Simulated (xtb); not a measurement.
# Frequency calculation, with input and output: BHCl2

- system: BHCl2
- method: GFN2-xTB (xtb 6.7.1 later snapshot)

The geometry was optimised with GFN2-xTB.

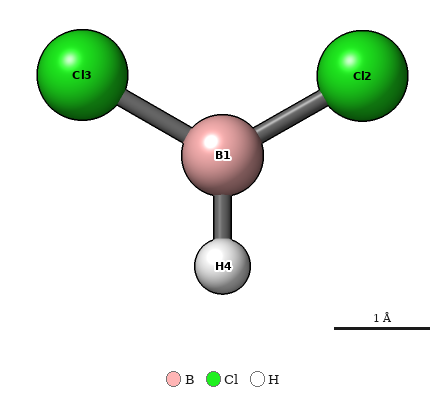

*The structure (ball-and-stick view, seen on its broad side; atoms are numbered from 1 in the order of the input).*

Bond lengths as drawn: B–Cl 1.70 Å and B–H 1.17 Å.

## Results in brief

```tsv
quantity	value
outcome	converged
electrons treated	18
total energy	−10.903249 hartree
dispersion energy	−0.001968 hartree
basis functions	25
HOMO	−11.93 eV
LUMO	−7.67 eV
zero-point energy	0.013717 hartree
dipole moment	0.99 D
wavenumbers, lowest and highest	274 and 2615 cm⁻¹
hardware	1 thread of Arm Neoverse V1, 24 GiB of memory available, shared host
peak memory	0.073 GiB
```

## Notes

Settings noted for this run: method = gfn2-xtb; task = frequencies; x = {"hess_step": 0.1}; geo = {"prev": "A"}. These settings are looser than, or depart from, a standard set-up, so the numbers are not reference values for this system.

## Input (coord)
```
$coord
     -0.127443129845     -0.212216243795      0.000793684972  b
      3.086508576613     -0.275181918268      0.024169597134  cl
     -1.688054552606      2.598751366585     -0.032635570172  cl
     -1.270991996901     -2.111372101783      0.007672288066  h
$end
```

## File xtb.inp
```
$chrg 0
$spin 0
$hess
   step=0.1
$end
```

Command:
```bash
xtb coord -I xtb.inp --gfn 2 --hess > xtb.out 2> xtb.err
```

## What the program printed
```
* xtb version 6.7.1
   ID    Z sym.   atoms
    1    5 b      1
    2   17 cl     2, 3
    3    1 h      4

           -------------------------------------------------
          |                Calculation Setup                |
           -------------------------------------------------

          program call               : xtb coord -I xtb.inp --gfn 2 --hess
          coordinate file            : coord
          omp threads                :                     1

           -------------------------------------------------
          |                 G F N 2 - x T B                 |
           -------------------------------------------------

      * Hamiltonian:
        H0-scaling (s, p, d)           1.850000    2.230000    2.230000
        zeta-weighting                 0.500000
      * Dispersion:
        s8                             2.700000
        a1                             0.520000
        a2                             5.000000
        s9                             5.000000
      * Repulsion:
        kExp                           1.500000    1.000000
        rExp                           1.000000
      * Coulomb:
        alpha                          2.000000
        third order                    shell-resolved
        anisotropic                    true
        a3                             3.000000
        a5                             4.000000
        cn-shift                       1.200000
        cn-exp                         4.000000
        max-rad                        5.000000

          ...................................................
          :                      SETUP                      :
          :.................................................:
          :  # basis functions                  25          :
          :  # atomic orbitals                  23          :
          :  # shells                            9          :
          :  # electrons                        18          :
          :  max. iterations                   250          :
          :  Hamiltonian                  GFN2-xTB          :
          :  restarted?                      false          :
          :  GBSA solvation                  false          :
          :  PC potential                    false          :
          :  electronic temp.          300.0000000     K    :
          :  accuracy                    1.0000000          :
          :  -> integral cutoff          0.2500000E+02      :
          :  -> integral neglect         0.1000000E-07      :
          :  -> SCF convergence          0.1000000E-05 Eh   :
          :  -> wf. convergence          0.1000000E-03 e    :
          :  Broyden damping             0.4000000          :
          :  net charge                          0          :
          :  unpaired electrons                  0          :
          ...................................................

 iter      E             dE          RMSdq      gap      omega  full diag
   1    -10.7595744 -0.107596E+02  0.109E+01    5.99       0.0  T
   2    -10.8817602 -0.122186E+00  0.768E+00    3.24       1.0  T
   3    -10.9106245 -0.288643E-01  0.443E+00    4.63       1.0  T
   4    -10.9252376 -0.146131E-01  0.140E+00    4.04       1.0  T
   5    -10.9177802  0.745737E-02  0.171E+00    4.71       1.0  T
   6    -10.9305732 -0.127930E-01  0.253E-01    4.28       1.0  T
   7    -10.9305089  0.643132E-04  0.214E-01    4.29       1.0  T
   8    -10.9306117 -0.102747E-03  0.141E-01    4.24       1.0  T
   9    -10.9306191 -0.747270E-05  0.526E-02    4.26       1.0  T
  10    -10.9306217 -0.258228E-05  0.618E-03    4.26       8.1  T
  11    -10.9306216  0.951553E-07  0.562E-03    4.26       8.9  T
  12    -10.9306216  0.188648E-07  0.637E-03    4.26       7.9  T
  13    -10.9306217 -0.152432E-06  0.153E-03    4.26      32.7  T
  14    -10.9306218 -0.106716E-07  0.868E-05    4.26     576.1  T
  15    -10.9306218 -0.119353E-10  0.315E-05    4.26    1588.9  T

   *** convergence criteria satisfied after 15 iterations ***

         #    Occupation            Energy/Eh            Energy/eV
      -------------------------------------------------------------
         1        2.0000           -1.0693906             -29.0996
       ...           ...                  ...                  ...
         3        2.0000           -0.5650445             -15.3756
         4        2.0000           -0.5169383             -14.0666
         5        2.0000           -0.5033234             -13.6961
         6        2.0000           -0.4881909             -13.2843
         7        2.0000           -0.4513220             -12.2811
         8        2.0000           -0.4422544             -12.0344
         9        2.0000           -0.4383343             -11.9277 (HOMO)
        10                         -0.2818279              -7.6689 (LUMO)
        11                         -0.0726322              -1.9764
        12                         -0.0531684              -1.4468
        13                         -0.0055252              -0.1503
        14                         -0.0015320              -0.0417
       ...                                ...                  ...
        23                          0.3740071              10.1773
      -------------------------------------------------------------
                  HL-Gap            0.1565064 Eh            4.2588 eV
             Fermi-level           -0.3600811 Eh           -9.7983 eV

 SCC (total)                   0 d,  0 h,  0 min,  0.003 sec
 SCC setup                      ...        0 min,  0.000 sec (  1.839%)
 Dispersion                     ...        0 min,  0.000 sec (  0.595%)
 classical contributions        ...        0 min,  0.000 sec (  0.144%)
 integral evaluation            ...        0 min,  0.000 sec ( 13.376%)
 iterations                     ...        0 min,  0.002 sec ( 64.877%)
 molecular gradient             ...        0 min,  0.001 sec ( 17.433%)
 printout                       ...        0 min,  0.000 sec (  1.390%)

         :::::::::::::::::::::::::::::::::::::::::::::::::::::
         ::                     SUMMARY                     ::
         :::::::::::::::::::::::::::::::::::::::::::::::::::::
         :: total energy             -10.903248803300 Eh    ::
         :: gradient norm              0.000098642139 Eh/a0 ::
         :: HOMO-LUMO gap              4.258755216443 eV    ::
         ::.................................................::
         :: SCC energy               -10.930621672268 Eh    ::
         :: -> isotropic ES            0.034570168547 Eh    ::
         :: -> anisotropic ES          0.000559421035 Eh    ::
         :: -> anisotropic XC         -0.001730568992 Eh    ::
         :: -> dispersion             -0.001967767299 Eh    ::
         :: repulsion energy           0.027372868967 Eh    ::
         :: add. restraining           0.000000000000 Eh    ::
         :: total charge               0.000000000000 e     ::
         :::::::::::::::::::::::::::::::::::::::::::::::::::::

           -------------------------------------------------
          |                Numerical Hessian                |
           -------------------------------------------------
step length          :   0.10000
SCC accuracy         :   0.30000
Hessian scale factor :   1.00000
frozen atoms in %    :   0.00000    0
RMS gradient         :   0.00010
estimated CPU  time      0.00 min

writing file <hessian>, containing the non-mass-weighted Hessian matrix in atomic units (Eₕ/Bohr²).

 projected vibrational frequencies (cm⁻¹)
eigval :       -0.00    -0.00    -0.00     0.00     0.00     0.00
eigval :      274.12   665.74   693.40   755.17  1017.96  2614.83
           -------------------------------------------------
          |                Property Printout                |
           -------------------------------------------------

    * Orbital Energies and Occupations

         #    Occupation            Energy/Eh            Energy/eV
      -------------------------------------------------------------
         1        2.0000           -1.0693905             -29.0996
         2        2.0000           -1.0680266             -29.0625
         3        2.0000           -0.5650445             -15.3756
         4        2.0000           -0.5169382             -14.0666
         5        2.0000           -0.5033233             -13.6961
         6        2.0000           -0.4881908             -13.2843
         7        2.0000           -0.4513220             -12.2811
         8        2.0000           -0.4422543             -12.0344
         9        2.0000           -0.4383342             -11.9277 (HOMO)
        10                         -0.2818278              -7.6689 (LUMO)
        11                         -0.0726322              -1.9764
        12                         -0.0531684              -1.4468
        13                         -0.0055252              -0.1503
        14                         -0.0015320              -0.0417
        15                         -0.0009014              -0.0245
        16                         -0.0008265              -0.0225
        17                         -0.0007747              -0.0211
        18                         -0.0006465              -0.0176
        19                          0.0008052               0.0219
        20                          0.0255106               0.6942
       ...                                ...                  ...
        23                          0.3740072              10.1773
      -------------------------------------------------------------
                  HL-Gap            0.1565064 Eh            4.2588 eV
             Fermi-level           -0.3600810 Eh           -9.7983 eV

     #   Z          covCN         q      C6AA      α(0)
     1   5          2.585     0.389    16.468     6.908
     2  17          0.929    -0.173   104.567    15.644
     3  17          0.929    -0.173   104.575    15.645
     4   1          0.938    -0.043     3.924     3.097

 Mol. C6AA /au·bohr⁶  :        700.915154
 Mol. C8AA /au·bohr⁸  :      27063.438900
 Mol. α(0) /au        :         41.294175

Wiberg/Mayer (AO) data.
largest (>0.10) Wiberg bond orders for each atom

 ---------------------------------------------------------------------------
     #   Z sym  total        # sym  WBO       # sym  WBO       # sym  WBO
 ---------------------------------------------------------------------------
     1   5      3.348 --     2      1.190     3      1.190     4      0.968
     2  17      1.283 --     1      1.190
     3  17      1.282 --     1      1.190
     4   1      0.998 --     1      0.968
 ---------------------------------------------------------------------------

Topologies differ in total number of bonds
Writing topology from bond orders to xtbtopo.mol

molecular dipole:
                 x           y           z       tot (Debye)
 q only:       -0.236      -0.394       0.001
   full:       -0.201      -0.335       0.001       0.992
molecular quadrupole (traceless):
                xx          xy          yy          xz          yz          zz
 q only:       -1.525       1.202      -0.255      -0.033       0.025       1.780
  q+dip:       -2.511       2.361      -0.010      -0.055       0.037       2.521
   full:       -2.631       1.697      -0.833      -0.057       0.046       3.464

           -------------------------------------------------
          |               Frequency Printout                |
           -------------------------------------------------
 projected vibrational frequencies (cm⁻¹)
eigval :       -0.00    -0.00    -0.00     0.00     0.00     0.00
eigval :      274.12   665.74   693.40   755.17  1017.96  2614.83
 reduced masses (amu)
    1:      2.43    2:     33.04    3:     22.10    4:     23.65    5:     27.04    6:     18.81
    7:     20.09    8:      1.49    9:      8.28   10:      5.90   11:      1.15   12:      1.08
 IR intensities (km·mol⁻¹)
    1:      3.84    2:      0.11    3:      0.17    4:      0.01    5:      0.05    6:      0.09
Molecule has the following symmetry elements: (C2) 2*(sigma)
It seems to be the C2v point group
    7:      4.26    8:     20.42    9:      3.42   10:     46.42   11:    227.96   12:     46.43
 Raman intensities (Ä⁴*amu⁻¹)
    1:      0.00    2:      0.00    3:      0.00    4:      0.00    5:      0.00    6:      0.00
    7:      0.00    8:      0.00    9:      0.00   10:      0.00   11:      0.00   12:      0.00
 output can be read by thermo (or use thermo option).
 writing <g98.out> molden fake output.
 recommended (thermochemical) frequency scaling factor: 1.0
           -------------------------------------------------
          |             Thermodynamic Functions             |
           -------------------------------------------------

c2v symmetry found (for desy threshold:  0.10E+00) used in thermo

          ...................................................
          :                      SETUP                      :
          :.................................................:
          :  # frequencies                           6      :
          :  # imaginary freq.                       0      :
          :  linear?                             false      :
          :  only rotor calc.                    false      :
          :  symmetry                              c2v      :
          :  rotational number                       2      :
          :  scaling factor                  1.0000000      :
          :  rotor cutoff                   50.0000000 cm⁻¹ :
          :  imag. cutoff                  -20.0000000 cm⁻¹ :
          :.................................................:

    mode    ω/cm⁻¹     T·S(HO)/kcal·mol⁻¹    T·S(FR)/kcal·mol⁻¹   T·S(vib)
   ------------------------------------------------------------------------
       1    274.12    -0.46813 ( 99.89%)    -0.55232 (  0.11%)    -0.46822
   ------------------------------------------------------------------------

   temp. (K)  partition function   enthalpy   heat capacity  entropy
                                   cal/mol     cal/K/mol   cal/K/mol   J/K/mol
 298.15  VIB   1.52                  516.339      4.545      2.568
         ROT  0.196E+05              888.727      2.981     22.621
         INT  0.299E+05             1405.066      7.526     25.189
         TR   0.230E+26             1481.212      4.968     39.153
         TOT                        2886.2787    12.4937    64.3421   269.2073

       T/K    H(0)-H(T)+PV         H(T)/Eh          T*S/Eh         G(T)/Eh
   ------------------------------------------------------------------------
    298.15    0.459958E-02    0.183169E-01    0.305710E-01   -0.122541E-01
   ------------------------------------------------------------------------

         :::::::::::::::::::::::::::::::::::::::::::::::::::::
         ::                  THERMODYNAMIC                  ::
         :::::::::::::::::::::::::::::::::::::::::::::::::::::
         :: total free energy         -10.915502873264 Eh   ::
         ::.................................................::
         :: total energy              -10.903248803301 Eh   ::
         :: zero point energy           0.013717358096 Eh   ::
         :: G(RRHO) w/o ZPVE           -0.025971428060 Eh   ::
         :: G(RRHO) contrib.           -0.012254069963 Eh   ::
         :::::::::::::::::::::::::::::::::::::::::::::::::::::

           -------------------------------------------------
          | TOTAL ENERGY              -10.903248803301 Eh   |
          | TOTAL ENTHALPY            -10.884931867276 Eh   |
          | TOTAL FREE ENERGY         -10.915502873264 Eh   |
          | GRADIENT NORM               0.000098393927 Eh/α |
          | HOMO-LUMO GAP               4.258757127817 eV   |
           -------------------------------------------------

------------------------------------------------------------------------
------------------------------------------------------------------------
 total:
 *  cpu-time:     0 d,  0 h,  0 min,  0.058 sec
 * ratio c/w:     1.000 speedup
 SCF:
 *  cpu-time:     0 d,  0 h,  0 min,  0.003 sec
 * ratio c/w:     0.999 speedup
 analytical hessian:
 *  cpu-time:     0 d,  0 h,  0 min,  0.047 sec
 * ratio c/w:     1.000 speedup
```

## File vibspectrum
```
$vibrational spectrum
#  mode     symmetry     wave number   IR intensity    selection rules
#                         cm**(-1)      (km*mol⁻¹)        IR
     1                      -0.00         0.00000          -
     2                      -0.00         0.00000          -
     3                      -0.00         0.00000          -
     4                       0.00         0.00000          -
     5                       0.00         0.00000          -
     6                       0.00         0.00000          -
     7        a            274.12         4.26360         YES
     8        a            665.74        20.41741         YES
     9        a            693.40         3.42186         YES
    10        a            755.17        46.41546         YES
    11        a           1017.96       227.95654         YES
    12        a           2614.83        46.43066         YES
$end
```

## Standard error
```
normal termination of xtb
```

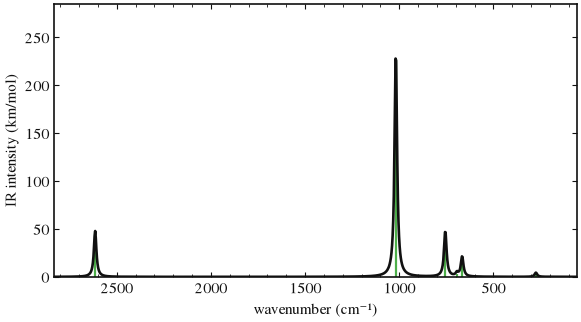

*Harmonic infrared spectrum, unscaled: sticks (degenerate modes added up, dark ones marked on the axis) with a Lorentzian envelope of 16 cm⁻¹ full width, scaled to the tallest stick.*

6 modes from 274 to 2615 cm⁻¹, none imaginary. The strongest line is at 1018 cm⁻¹ (228 km/mol). All modes, in cm⁻¹ (km/mol): 274 (4.3), 666 (20), 693 (3.4), 755 (46), 1018 (228), 2615 (46).
